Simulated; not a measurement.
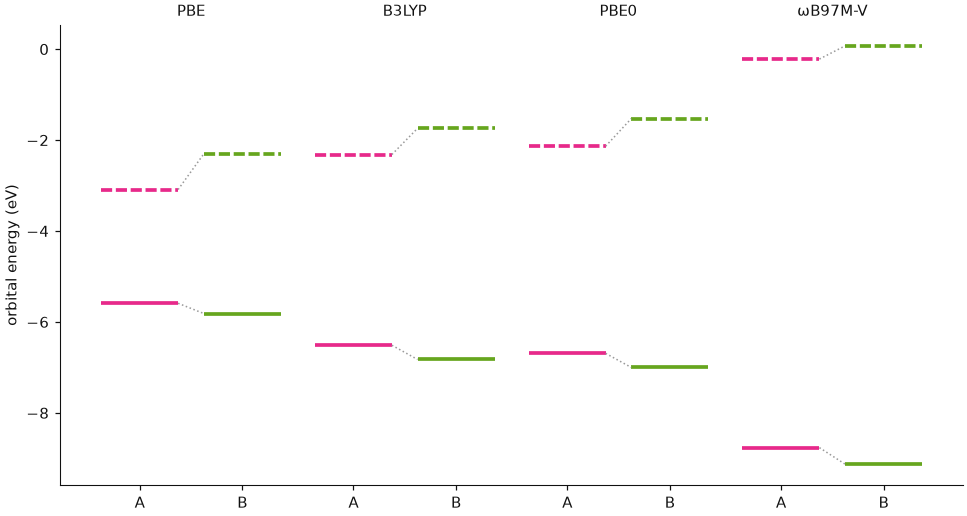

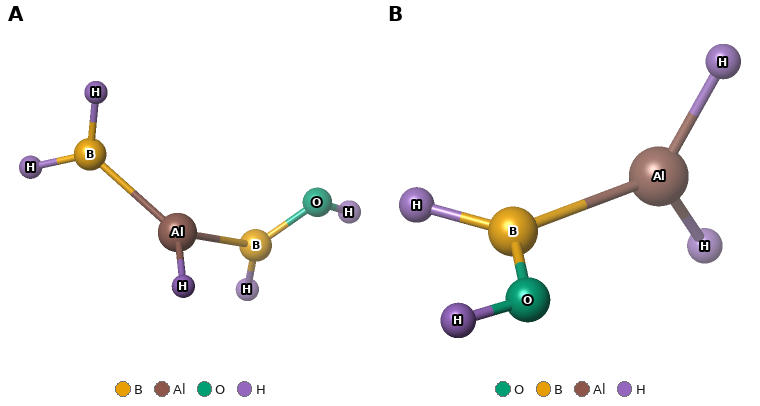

One change: A, AlB₂H₅O (SMILES [BH2][AlH][BH]O), becomes B, AlBH₄O (SMILES O[BH][AlH2]). BH₂ on Al is replaced by H. HOMO (solid) and LUMO (dashed) computed in def2-TZVPP at PBE0-D4/def2-TZVP geometries, both minima by their frequencies, gas phase. Empty levels above zero depend strongly on the basis.

What does the change do to HOMO and LUMO?

PBE: the HOMO falls by 0.22 eV, the LUMO rises by 0.78 eV, and the separation goes from 2.50 to 3.51 eV. B3LYP: the HOMO falls by 0.31 eV, the LUMO rises by 0.58 eV, and the separation goes from 4.19 to 5.08 eV. PBE0: the HOMO falls by 0.31 eV, the LUMO rises by 0.61 eV, and the separation goes from 4.56 to 5.47 eV. ωB97M-V: the HOMO falls by 0.36 eV, the LUMO rises by 0.29 eV, and the separation goes from 8.55 to 9.20 eV.

Do the functionals agree on the effect?

They agree on the direction for both levels; the HOMO shift lies between −0.36 and −0.22 eV and the LUMO shift between 0.29 and 0.78 eV, while the separations themselves differ by up to 6.0 eV between functionals.

Note: one conformer of each flexible molecule.
